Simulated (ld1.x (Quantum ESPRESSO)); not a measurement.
## Run report: W, pseudopotential generation

Tungsten (W, Z = 74), core [Kr] 4d10, reference valence 4f14 5s2 5p6 5d4 6s2 6p0, valence charge 28. Level asked for: TM potential, PW91, fully relativistic, made with ld1.x (Quantum ESPRESSO) 7.5.

Input:
```
 &input
   title='W', zed=74., rel=2, dft='PW91', iswitch=3,
   config='[Xe] 4f14 5d4 6s2 6p0', rel_dist='average',
   nld=7, rlderiv=2.05, eminld=-8.0, emaxld=5.0, deld=0.04
 /
 &inputp
   pseudotype=2, tm=.true., lloc=-1, rcloc=0.60,
   nlcc=.true., new_core_ps=.true.,
   file_pseudopw='W.UPF', file_wfcaegen='ae.wfc', file_wfcncgen='nc.wfc', file_beta='beta', file_chi='chi'
 /
4
5S  1  0   2.00   0.00  1.60  1.60  0.0
5P  2  1   6.00   0.00  1.25  1.25  0.0
5D  3  2   4.00   0.00  1.90  1.90  0.0
4F  4  3  14.00   0.00  0.65  0.65  0.0
 &test
   configts(1)='4f14 5s2 5p6 5d4 6s2 6p0'
 /
```

Run as:
```bash
ld1.x < W.in > W.out
```

Output:
```
     Program LD1 v.7.5
     --------------------------- All-electron run ----------------------------

     W
     dirac relativistic calculation

     atomic number is 74.00
     dft =PW91   lsd =0 sic =0 latt =0  beta=0.20 tr2=1.0E-14
     Exchange-correlation= PW91
                           (   1   4   2   2   0   0   0)
     mesh =1273 r(mesh) =  99.08072 a.u. xmin = -7.00 dx = 0.01250
     1 Ry =  13.60569312 eV, c = 137.03599908

     n l j   nl                  e(Ry)          e(Ha)          e(eV)
     Spin orbit split results
     1 0 0.5 1S 1( 2.00)     -5101.2319     -2550.6160    -69405.7964
     2 0 0.5 2S 1( 2.00)      -879.8511      -439.9255    -11970.9838
     2 1 0.5 2P 1( 2.00)      -841.3341      -420.6671    -11446.9340
     2 1 1.5 2P 1( 4.00)      -741.8708      -370.9354    -10093.6658
     3 0 0.5 3S 1( 2.00)      -202.6181      -101.3091     -2756.7602
     3 1 0.5 3P 1( 2.00)      -185.4774       -92.7387     -2523.5482
     3 1 1.5 3P 1( 4.00)      -163.9702       -81.9851     -2230.9284
     4 0 0.5 4S 1( 2.00)       -41.7946       -20.8973      -568.6443
     4 1 0.5 4P 1( 2.00)       -34.6884       -17.3442      -471.9597
     4 1 1.5 4P 1( 4.00)       -29.7025       -14.8513      -404.1233
     3 2 1.5 3D 1( 4.00)      -135.1312       -67.5656     -1838.5531
     3 2 2.5 3D 1( 6.00)      -130.4547       -65.2274     -1774.9269
     5 0 0.5 5S 1( 2.00)        -5.8034        -2.9017       -78.9590
     5 1 0.5 5P 1( 2.00)        -3.7002        -1.8501       -50.3434
     5 1 1.5 5P 1( 4.00)        -2.9772        -1.4886       -40.5068
     4 2 1.5 4D 1( 4.00)       -18.0382        -9.0191      -245.4226
     4 2 2.5 4D 1( 6.00)       -17.1198        -8.5599      -232.9266
     4 3 2.5 4F 1( 6.00)        -2.5303        -1.2652       -34.4270
     4 3 3.5 4F 1( 8.00)        -2.3658        -1.1829       -32.1885
     5 2 1.5 5D 1( 1.60)        -0.3664        -0.1832        -4.9851
     5 2 2.5 5D 1( 2.40)        -0.3128        -0.1564        -4.2561
     6 0 0.5 6S 1( 2.00)        -0.4242        -0.2121        -5.7718
     6 1 0.5 6P 1( 0.00)        -0.1300        -0.0650        -1.7687
     6 1 1.5 6P 1( 0.00)        -0.0951        -0.0475        -1.2934
     Averaged results
     1 0     1S 1( 2.00)     -5101.2319     -2550.6160    -69405.7964
     2 0     2S 1( 2.00)      -879.8511      -439.9255    -11970.9838
     2 1     2P 1( 6.00)      -775.0252      -387.5126    -10544.7552
     3 0     3S 1( 2.00)      -202.6181      -101.3091     -2756.7602
     3 1     3P 1( 6.00)      -171.1393       -85.5696     -2328.4684
     4 0     4S 1( 2.00)       -41.7946       -20.8973      -568.6443
     4 1     4P 1( 6.00)       -31.3645       -15.6822      -426.7354
     3 2     3D 1(10.00)      -132.3253       -66.1626     -1800.3774
     5 0     5S 1( 2.00)        -5.8034        -2.9017       -78.9590
     5 1     5P 1( 6.00)        -3.2182        -1.6091       -43.7857
     4 2     4D 1(10.00)       -17.4872        -8.7436      -237.9250
     4 3     4F 1(14.00)        -2.4363        -1.2182       -33.1478
     5 2     5D 1( 4.00)        -0.3342        -0.1671        -4.5477
     6 0     6S 1( 2.00)        -0.4242        -0.2121        -5.7718
     6 1     6P 1( 0.00)        -0.1067        -0.0534        -1.4518

     final scf error:  8.9E-15 reached in  29 iterations

     Etot =  -32335.041179 Ry,  -16167.520590 Ha, -439940.647407 eV

     Ekin =   36439.833181 Ry,   18219.916590 Ha,  495789.187710 eV
     Encl =  -80775.579880 Ry,  -40387.789940 Ha,-1099007.751676 eV
     Eh   =   12654.186624 Ry,    6327.093312 Ha,  172168.979927 eV
     Exc  =    -653.481104 Ry,    -326.740552 Ha,   -8891.063368 eV

     normalization and overlap integrals

     s(1S/1S) =  1.000000  <r> =   0.0183  <r2> =    0.0005  r(max) =   0.0115
     s(2S/2S) =  1.000000  <r> =   0.0769  <r2> =    0.0071  r(max) =   0.0661
     s(2P/2P) =  1.000000  <r> =   0.0636  <r2> =    0.0050  r(max) =   0.0496
     s(2P/2P) =  1.000000  <r> =   0.0716  <r2> =    0.0062  r(max) =   0.0555
     s(3S/3S) =  1.000000  <r> =   0.2005  <r2> =    0.0461  r(max) =   0.1865
     s(3P/3P) =  1.000000  <r> =   0.1905  <r2> =    0.0423  r(max) =   0.1731
     s(3P/3P) =  1.000000  <r> =   0.2053  <r2> =    0.0489  r(max) =   0.1865
     s(4S/4S) =  1.000000  <r> =   0.4494  <r2> =    0.2282  r(max) =   0.4204
     s(4P/4P) =  1.000000  <r> =   0.4546  <r2> =    0.2354  r(max) =   0.4204
     s(4P/4P) =  1.000000  <r> =   0.4878  <r2> =    0.2709  r(max) =   0.4531
     s(3D/3D) =  1.000000  <r> =   0.1797  <r2> =    0.0379  r(max) =   0.1471
     s(3D/3D) =  1.000000  <r> =   0.1842  <r2> =    0.0397  r(max) =   0.1508
     s(5S/5S) =  1.000000  <r> =   1.0677  <r2> =    1.2817  r(max) =   0.9593
     s(5P/5P) =  1.000000  <r> =   1.1772  <r2> =    1.5717  r(max) =   1.0340
     s(5P/5P) =  1.000000  <r> =   1.2821  <r2> =    1.8671  r(max) =   1.1145
     s(4D/4D) =  1.000000  <r> =   0.5048  <r2> =    0.2955  r(max) =   0.4475
     s(4D/4D) =  1.000000  <r> =   0.5162  <r2> =    0.3089  r(max) =   0.4588
     s(4F/4F) =  1.000000  <r> =   0.6029  <r2> =    0.4566  r(max) =   0.4257
     s(4F/4F) =  1.000000  <r> =   0.6126  <r2> =    0.4723  r(max) =   0.4310
     s(5D/5D) =  1.000000  <r> =   2.0171  <r2> =    4.9752  r(max) =   1.4673
     s(5D/5D) =  1.000000  <r> =   2.1166  <r2> =    5.5118  r(max) =   1.5234
     s(6S/6S) =  1.000000  <r> =   3.1725  <r2> =   11.5174  r(max) =   2.6404
     s(6P/6P) =  1.000000  <r> =   4.4692  <r2> =   23.4490  r(max) =   3.4762
     s(6P/6P) =  1.000000  <r> =   5.0226  <r2> =   29.5656  r(max) =   3.8418

     ------------------------ End of All-electron run ------------------------

     --------------------- Generating NC pseudopotential ---------------------

      Generating local potential from pseudized AE potential:
      Matching radius rcloc =   0.6000

      Local pseudo, rcloc= 0.604 Estimated cut-off energy=    67.41 Ry

      Computing core charge for nlcc:

       r > 0.32 : true rho core
      Core charge pseudized with two Bessel functions
      Integrated core pseudo-charge :  30.57

     Fully relativistic calculation: |psi|^2

     Wfc 5S LC norm =  0.99957308 SC norm =  0.00042666 missing  0.00000025

     Wfc 5P LC norm =  0.99964961 SC norm =  0.00035012 missing  0.00000027

     Wfc 5P LC norm =  0.99970154 SC norm =  0.00029694 missing  0.00000152

     Wfc 5D LC norm =  0.99987280 SC norm =  0.00012707 missing  0.00000013

     Wfc 5D LC norm =  0.99988351 SC norm =  0.00010738 missing  0.00000911

     Wfc 4F LC norm =  0.99901803 SC norm =  0.00098196 missing  0.00000000

     Wfc 4F LC norm =  0.99904012 SC norm =  0.00095978 missing  0.00000010

      Wfc   5S  rcut= 1.601  Using Troullier-Martins method

      Wfc   5P  rcut= 1.247  Using Troullier-Martins method

      Wfc   5P  rcut= 1.247  Using Troullier-Martins method

      Wfc   5D  rcut= 1.908  Using Troullier-Martins method

      Wfc   5D  rcut= 1.908  Using Troullier-Martins method

      Wfc   4F  rcut= 0.651  Using Troullier-Martins method

      Wfc   4F  rcut= 0.651  Using Troullier-Martins method

       Warning: n=2, l=0 expected 1 nodes, found 3
       Setting wfc to zero for this iteration
       (This warning will only be printed once per wavefunction)

     ------------------- End of pseudopotential generation -------------------

     --------------------------- All-electron run ----------------------------

     W
     dirac relativistic calculation

     atomic number is 74.00
     dft =PW91   lsd =0 sic =0 latt =0  beta=0.20 tr2=1.0E-14
     Exchange-correlation= PW91
                           (   1   4   2   2   0   0   0)
     mesh =1273 r(mesh) =  99.08072 a.u. xmin = -7.00 dx = 0.01250
     1 Ry =  13.60569312 eV, c = 137.03599908

     n l j   nl                  e(Ry)          e(Ha)          e(eV)
     Spin orbit split results
     1 0 0.5 1S 1( 2.00)     -5101.2319     -2550.6160    -69405.7964
     2 0 0.5 2S 1( 2.00)      -879.8511      -439.9255    -11970.9838
     2 1 0.5 2P 1( 2.00)      -841.3341      -420.6671    -11446.9340
     2 1 1.5 2P 1( 4.00)      -741.8708      -370.9354    -10093.6658
     3 0 0.5 3S 1( 2.00)      -202.6181      -101.3091     -2756.7602
     3 1 0.5 3P 1( 2.00)      -185.4774       -92.7387     -2523.5482
     3 1 1.5 3P 1( 4.00)      -163.9702       -81.9851     -2230.9284
     4 0 0.5 4S 1( 2.00)       -41.7946       -20.8973      -568.6443
     4 1 0.5 4P 1( 2.00)       -34.6884       -17.3442      -471.9597
     4 1 1.5 4P 1( 4.00)       -29.7025       -14.8513      -404.1233
     3 2 1.5 3D 1( 4.00)      -135.1312       -67.5656     -1838.5531
     3 2 2.5 3D 1( 6.00)      -130.4547       -65.2274     -1774.9269
     5 0 0.5 5S 1( 2.00)        -5.8034        -2.9017       -78.9590
     5 1 0.5 5P 1( 2.00)        -3.7002        -1.8501       -50.3434
     5 1 1.5 5P 1( 4.00)        -2.9772        -1.4886       -40.5068
     4 2 1.5 4D 1( 4.00)       -18.0382        -9.0191      -245.4226
     4 2 2.5 4D 1( 6.00)       -17.1198        -8.5599      -232.9266
     4 3 2.5 4F 1( 6.00)        -2.5303        -1.2652       -34.4270
     4 3 3.5 4F 1( 8.00)        -2.3658        -1.1829       -32.1885
     5 2 1.5 5D 1( 1.60)        -0.3664        -0.1832        -4.9851
     5 2 2.5 5D 1( 2.40)        -0.3128        -0.1564        -4.2561
     6 0 0.5 6S 1( 2.00)        -0.4242        -0.2121        -5.7718
     6 1 0.5 6P 1( 0.00)        -0.1300        -0.0650        -1.7687
     6 1 1.5 6P 1( 0.00)        -0.0951        -0.0475        -1.2934
     Averaged results
     1 0     1S 1( 2.00)     -5101.2319     -2550.6160    -69405.7964
     2 0     2S 1( 2.00)      -879.8511      -439.9255    -11970.9838
     2 1     2P 1( 6.00)      -775.0252      -387.5126    -10544.7552
     3 0     3S 1( 2.00)      -202.6181      -101.3091     -2756.7602
     3 1     3P 1( 6.00)      -171.1393       -85.5696     -2328.4684
     4 0     4S 1( 2.00)       -41.7946       -20.8973      -568.6443
     4 1     4P 1( 6.00)       -31.3645       -15.6822      -426.7354
     3 2     3D 1(10.00)      -132.3253       -66.1626     -1800.3774
     5 0     5S 1( 2.00)        -5.8034        -2.9017       -78.9590
     5 1     5P 1( 6.00)        -3.2182        -1.6091       -43.7857
     4 2     4D 1(10.00)       -17.4872        -8.7436      -237.9250
     4 3     4F 1(14.00)        -2.4363        -1.2182       -33.1478
     5 2     5D 1( 4.00)        -0.3342        -0.1671        -4.5477
     6 0     6S 1( 2.00)        -0.4242        -0.2121        -5.7718
     6 1     6P 1( 0.00)        -0.1067        -0.0534        -1.4518

     final scf error:  8.9E-15 reached in  29 iterations

     Etot =  -32335.041179 Ry,  -16167.520590 Ha, -439940.647407 eV

     Ekin =   36439.833181 Ry,   18219.916590 Ha,  495789.187710 eV
     Encl =  -80775.579880 Ry,  -40387.789940 Ha,-1099007.751676 eV
     Eh   =   12654.186624 Ry,    6327.093312 Ha,  172168.979927 eV
     Exc  =    -653.481104 Ry,    -326.740552 Ha,   -8891.063368 eV

     normalization and overlap integrals

     s(1S/1S) =  1.000000  <r> =   0.0183  <r2> =    0.0005  r(max) =   0.0115
     s(2S/2S) =  1.000000  <r> =   0.0769  <r2> =    0.0071  r(max) =   0.0661
     s(2P/2P) =  1.000000  <r> =   0.0636  <r2> =    0.0050  r(max) =   0.0496
     s(2P/2P) =  1.000000  <r> =   0.0716  <r2> =    0.0062  r(max) =   0.0555
     s(3S/3S) =  1.000000  <r> =   0.2005  <r2> =    0.0461  r(max) =   0.1865
     s(3P/3P) =  1.000000  <r> =   0.1905  <r2> =    0.0423  r(max) =   0.1731
     s(3P/3P) =  1.000000  <r> =   0.2053  <r2> =    0.0489  r(max) =   0.1865
     s(4S/4S) =  1.000000  <r> =   0.4494  <r2> =    0.2282  r(max) =   0.4204
     s(4P/4P) =  1.000000  <r> =   0.4546  <r2> =    0.2354  r(max) =   0.4204
     s(4P/4P) =  1.000000  <r> =   0.4878  <r2> =    0.2709  r(max) =   0.4531
     s(3D/3D) =  1.000000  <r> =   0.1797  <r2> =    0.0379  r(max) =   0.1471
     s(3D/3D) =  1.000000  <r> =   0.1842  <r2> =    0.0397  r(max) =   0.1508
     s(5S/5S) =  1.000000  <r> =   1.0677  <r2> =    1.2817  r(max) =   0.9593
     s(5P/5P) =  1.000000  <r> =   1.1772  <r2> =    1.5717  r(max) =   1.0340
     s(5P/5P) =  1.000000  <r> =   1.2821  <r2> =    1.8671  r(max) =   1.1145
     s(4D/4D) =  1.000000  <r> =   0.5048  <r2> =    0.2955  r(max) =   0.4475
     s(4D/4D) =  1.000000  <r> =   0.5162  <r2> =    0.3089  r(max) =   0.4588
     s(4F/4F) =  1.000000  <r> =   0.6029  <r2> =    0.4566  r(max) =   0.4257
     s(4F/4F) =  1.000000  <r> =   0.6126  <r2> =    0.4723  r(max) =   0.4310
     s(5D/5D) =  1.000000  <r> =   2.0171  <r2> =    4.9752  r(max) =   1.4673
     s(5D/5D) =  1.000000  <r> =   2.1166  <r2> =    5.5118  r(max) =   1.5234
     s(6S/6S) =  1.000000  <r> =   3.1725  <r2> =   11.5174  r(max) =   2.6404
     s(6P/6P) =  1.000000  <r> =   4.4692  <r2> =   23.4490  r(max) =   3.4762
     s(6P/6P) =  1.000000  <r> =   5.0226  <r2> =   29.5656  r(max) =   3.8418

     ------------------------ End of All-electron run ------------------------

     Computing logarithmic derivative in   2.04358

       Warning: n=1, l=0 expected 0 nodes, found 1
       Setting wfc to zero for this iteration
       (This warning will only be printed once per wavefunction)

       Warning: n=3, l=2 expected 0 nodes, found 1
       Setting wfc to zero for this iteration
       (This warning will only be printed once per wavefunction)

       Warning: n=2, l=1 expected 0 nodes, found 2
       Setting wfc to zero for this iteration
       (This warning will only be printed once per wavefunction)

       Warning: n=4, l=3 expected 0 nodes, found 1
       Setting wfc to zero for this iteration
       (This warning will only be printed once per wavefunction)

 %%%%%%%%%%%%%%%%%%%%%%%%%%%%%%%%%%%%%%%%%%%%%%%%%%%%%%%%%%%%%%%%%%%%%%%%%%%%%%
     Error in routine run_pseudo (1):
     Errors in PS-KS equation
 %%%%%%%%%%%%%%%%%%%%%%%%%%%%%%%%%%%%%%%%%%%%%%%%%%%%%%%%%%%%%%%%%%%%%%%%%%%%%%

     stopping ...
```

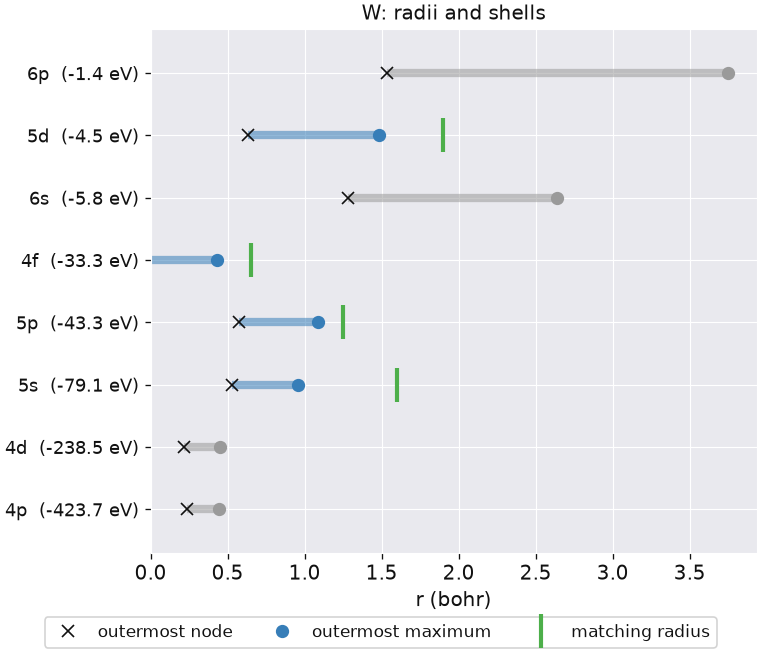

**Figure 1.** Outer shells of the all-electron reference atom: each bar runs from the outermost node (or the nucleus) to the outermost maximum of u(r); the tick is the radius chosen for the pseudo-wave. Shells without a tick have no pseudo-wave of their own. Levels, nodes and maxima are from ld1.x, scalar-relativistic.

- Radii against the shells: 5s: 1.60 bohr, outside the maximum; 5p: 1.25 bohr, outside the maximum; 4f: 0.65 bohr, outside the maximum; 5d: 1.90 bohr, outside the maximum.

What the run reported:

- outcome: ended with an error
- hardware: 1 CPU thread, shared host
- wall time: 1.7 s

What went wrong:

The generator stopped with the message “run_pseudo: Errors in PS-KS equation”. In words: the pseudo-atom solver did not find the valence states with the expected number of nodes, which is the usual sign of a ghost state.
